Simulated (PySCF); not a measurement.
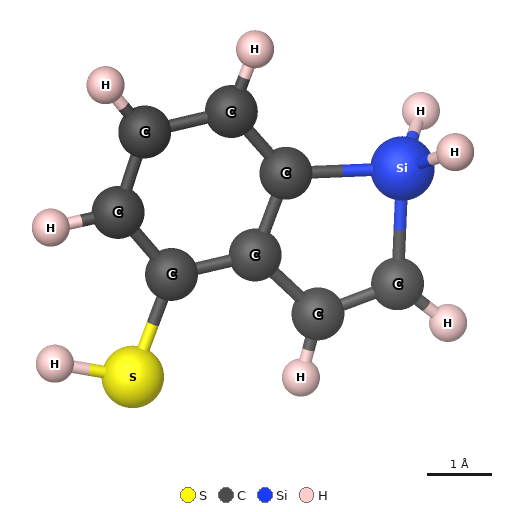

This is the input geometry for a relaxation of C₈H₈SSi. A ball-and-stick model, seen at a tilt.

The start comes from GFN2-xTB. Its atoms were then displaced at random by about 0.01 Å.

Level of theory: PySCF 2.14.0, density-fitted response routines, PBE0-D3(BJ)/def2-SVP geometry optimisation, gas phase.

```xyz
18

S     1.6313    2.6437    0.1090
C     1.2075    0.9372    0.0844
C     2.1937   -0.0230    0.1628
C     1.9231   -1.3615    0.1554
C     0.5615   -1.7744    0.0491
C    -0.4424   -0.8202   -0.0288
C    -0.1072    0.5413   -0.0123
C    -1.2417    1.4453   -0.1141
C    -2.4658    0.8743   -0.1812
Si   -2.3171   -1.0098   -0.1645
H     2.9196    2.4980    0.2177
H     3.2551    0.2832    0.2553
H     2.6503   -2.0885    0.2183
H     0.3047   -2.8175    0.0567
H    -1.0912    2.4971   -0.1043
H    -3.3643    1.4700   -0.2714
H    -2.9131   -1.6315    0.9978
H    -2.7314   -1.6518   -1.4155
```

### What does the optimiser find from here?

Over 6 geometry steps the energy falls by 30.3 kJ/mol. The atom that moves furthest after the best rigid fit is H13 (0.069 Å). By element the largest moves are H 0.069 Å, S 0.045 Å, Si 0.044 Å, C 0.041 Å. Among the contacts that change: C4–H13 1.030 → 1.093 Å, Si10–H17 1.447 → 1.495 Å, S1–H11 1.301 → 1.349 Å, C8–H15 1.063 → 1.096 Å. Bond angles that change, for instance: H17–Si10–H18 112.4° → 108.0°, C3–C4–H13 123.5° → 119.2°, C6–Si10–C9 88.8° → 92.2°.

History of the run:

| step | E − E(0), kJ/mol |
| --- | --- |
| 0 | 0.00 |
| 1 | -28.70 |
| 2 | -30.03 |
| 3 | -29.68 |
| 4 | -30.24 |
| 5 | -30.22 |
| 6 | -30.25 |

The structure at the end:

```xyz
18

S     1.6013    2.6751    0.0991
C     1.2290    0.9461    0.0869
C     2.2299   -0.0331    0.1704
C     1.9074   -1.3855    0.1566
C     0.5749   -1.7979    0.0584
C    -0.4298   -0.8419   -0.0255
C    -0.1112    0.5369   -0.0120
C    -1.2699    1.4444   -0.1081
C    -2.4980    0.8909   -0.1995
Si   -2.3027   -0.9685   -0.1694
H     2.9365    2.5340    0.2251
H     3.2771    0.2699    0.2471
H     2.7083   -2.1260    0.2237
H     0.3363   -2.8644    0.0488
H    -1.1061    2.5283   -0.1022
H    -3.3982    1.5042   -0.2726
H    -2.9493   -1.6398    1.0000
H    -2.7628   -1.6610   -1.4123
```

The end point in the same view:

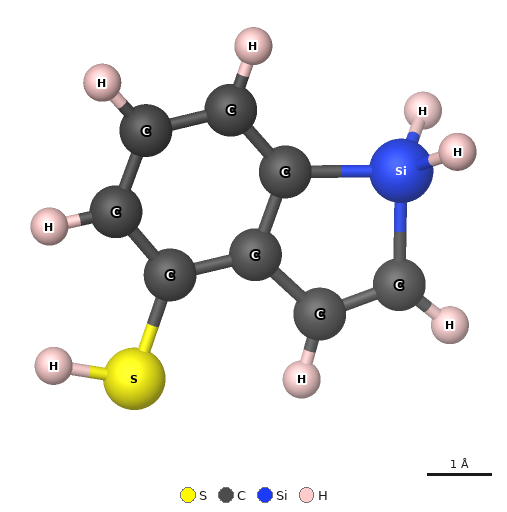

Time and hardware: the PBE0-D3(BJ)/def2-SVP geometry optimisation behind this (18 atoms in its input) needed 6.2 min of wall time on one thread of Intel Xeon at 2.5 GHz, with a peak memory of 0.85 GiB. The host was shared, so the time is rough.
